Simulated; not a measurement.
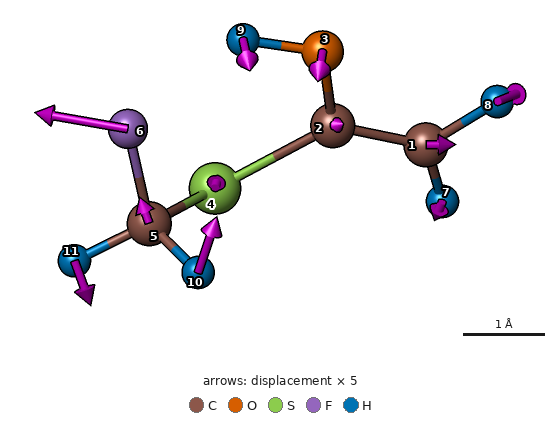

A relaxation of C3H5FOS (coarse preliminary run). The starting structure is drawn; purple arrows show the displacements, magnified 5 times. The two geometries are superimposed by the best rigid fit.

Style: ball-and-stick. Shown at a tilt.

The start comes from a force field.

Computed with an electronic-structure code, RKS PBE-D4/def2-SVP.

Input file:
```yaml
crystal:
  periodic: [false, false, false]
  atoms:
    - {symbol: C, position_ang: [-1.927400, -0.200600, 0.766400]}
    - {symbol: C, position_ang: [-0.667800, 0.033900, 0.610200]}
    - {symbol: O, position_ang: [-0.155300, 1.259200, 0.915200]}
    - {symbol: S, position_ang: [0.448200, -1.225400, 0.085600]}
    - {symbol: C, position_ang: [1.429600, -0.366200, -1.100100]}
    - {symbol: F, position_ang: [2.068000, 0.667600, -0.431900]}
    - {symbol: H, position_ang: [-2.423400, -1.104500, 0.543000]}
    - {symbol: H, position_ang: [-2.571700, 0.669100, 1.097700]}
    - {symbol: H, position_ang: [0.848600, 1.172600, 0.880800]}
    - {symbol: H, position_ang: [0.843700, 0.071400, -1.876000]}
    - {symbol: H, position_ang: [2.172800, -1.034100, -1.470200]}
basis:
  gaussian: {orbitals: def2-SVP}
hamiltonian: {xc: pbe, dispersion: d4}
relax: {f_tol: 0.03, max_steps: 200}
```

Run as
```bash
dft run in.yaml --threads 4 --pin off --events-out ev --progress --plain --max-ram 10444MiB
```

**Atoms of which element are displaced furthest, and by how much?**

Fluorine: up to 0.24 Å, against 0.16 Å for hydrogen.

**What happened in the run?**

F6 moves most after the best rigid fit: 0.24 Å. Largest moves by element: F 0.24 Å, H 0.16 Å, O 0.12 Å, C 0.08 Å, S 0.06 Å. Among the contacts that change: C1–C2 1.291 → 1.350 Å, S4–C5 1.763 → 1.812 Å, C5–H10 1.066 → 1.110 Å, C1–H7 1.055 → 1.096 Å. Among the angles between lasting bonds that change: C2–C1–H7 126.1° → 120.6°, S4–C5–F6 107.2° → 111.7°, C2–C1–H8 116.8° → 119.7°. The energy falls by 0.420 eV in 6 geometry steps. Largest force component: 3.9 eV/Å at the start, 0.02 eV/Å at the end.

The run behind this (11 atoms in its input) took 7 s on 4 threads of Intel Xeon Platinum 8488C. The host was shared, and the program was a development build.
